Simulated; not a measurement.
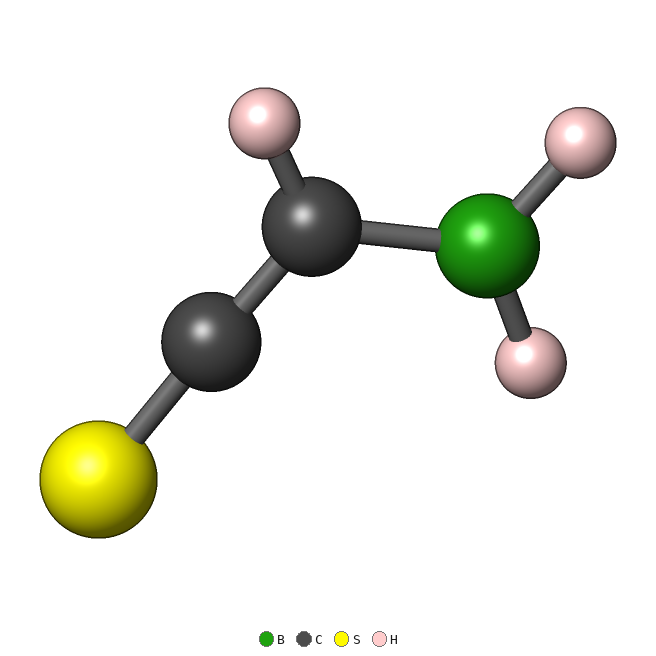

A ball-and-stick model of a molecule.

Computed geometry: PBE0-D4/def2-TZVP optimisation. No frequency run is at hand to confirm it as a minimum.

> Give the formula.

C₂H₃BS, 7 atoms: 2 carbon, 3 hydrogen, 1 boron and 1 sulfur.

> How many bonds of each kind are drawn?

2 B–H, 1 C–B, 1 C–C, 1 C–S, 1 C–H. Sticks follow a distance rule.

> How many atoms are distinct by symmetry?

7: 1 B, 1 C, 1 C, 1 S, 1 H, 1 H, 1 H.

> Give the symmetry (Schoenflies symbol).

Cs.

More results for the same structure follow; atom numbers are the same in all pictures, views and colours differ.

Geometry

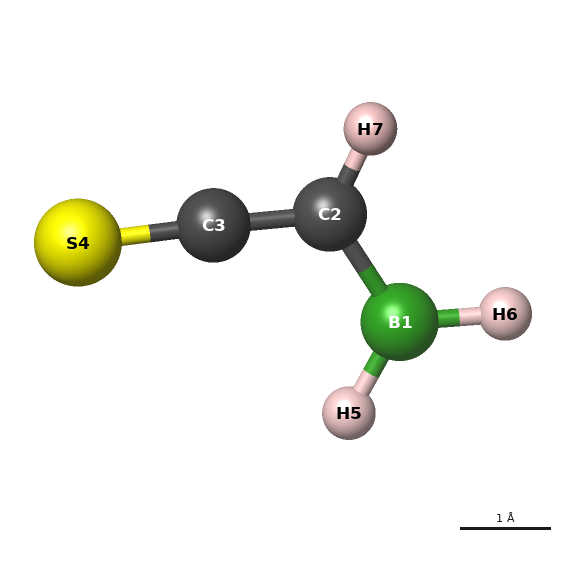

The atoms are numbered. No frequency run is at hand to confirm it as a minimum.

Which atoms are bonded, and how long are the bonds?

```
 bond  length (Å)
B1–C2       1.519
B1–H5       1.194
B1–H6       1.195
C2–C3       1.317
C2–H7       1.087
C3–S4       1.540
```

Electronic properties

No frequency run is at hand to confirm it as a minimum. Properties computed with RKS PBE0-D4/def2-TZVPP.

> Estimate the dispersion correction.

−10.9 kJ/mol.

> Estimate the HOMO–LUMO gap.

5.01 eV.

> What is the HOMO energy (Kohn–Sham orbital)?

−7.30 eV.

Dipole moment

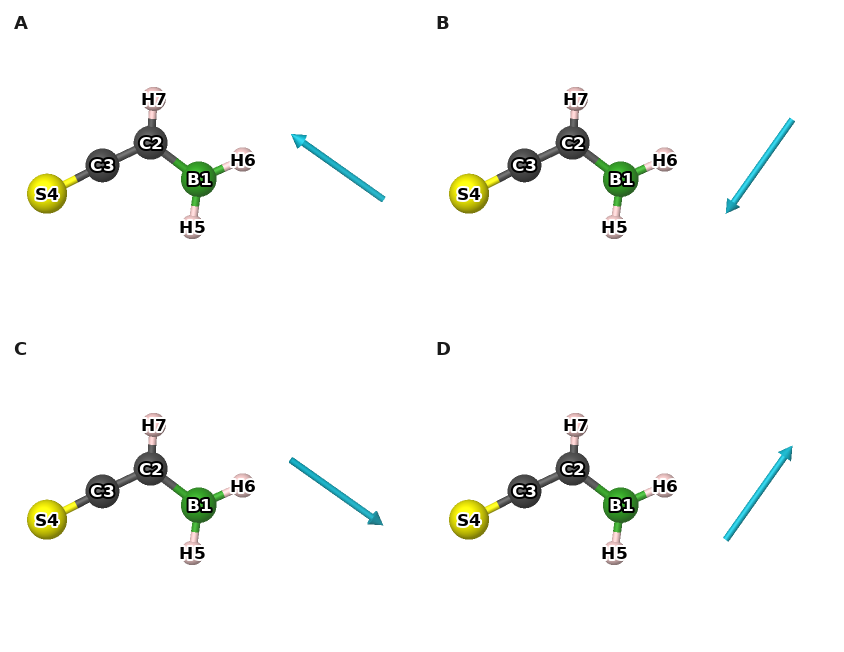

The same molecule four times, each with an arrow. No frequency run is at hand to confirm it as a minimum. Method: RKS PBE0-D4/def2-TZVP.

> Which arrow points along the dipole moment, from the negative to the positive end?

A. The dipole moment is 1.22 D; it points from the side of H5, H6 to the side of S4 (the outermost atoms at the two ends).

Charges

The questions are on Mulliken charges. No frequency run is at hand to confirm it as a minimum. Level of theory: RKS PBE0-D4/def2-TZVP.

List the Mulliken charges.

```
atom  value (e)
  B1      −0.05
  C2      −0.22
  C3       0.13
  S4      −0.05
  H5       0.01
  H6       0.01
  H7       0.16
```

Mulliken values depend strongly on the basis set and can even reverse the polarity of a bond.

Wall times with 7 atoms in the input: PBE0-D4/def2-TZVPP, 1.9 s; PBE0-D4/def2-TZVP, 13 s. They ran on 2 threads of Arm Neoverse V2. Launch command: `dft run in.yaml --threads 2 --pin off --events-out ev --progress --plain --max-ram 4352MiB`. The times give a sense of scale, and aren't a controlled comparison. The hosts were shared, and the program was a development build.
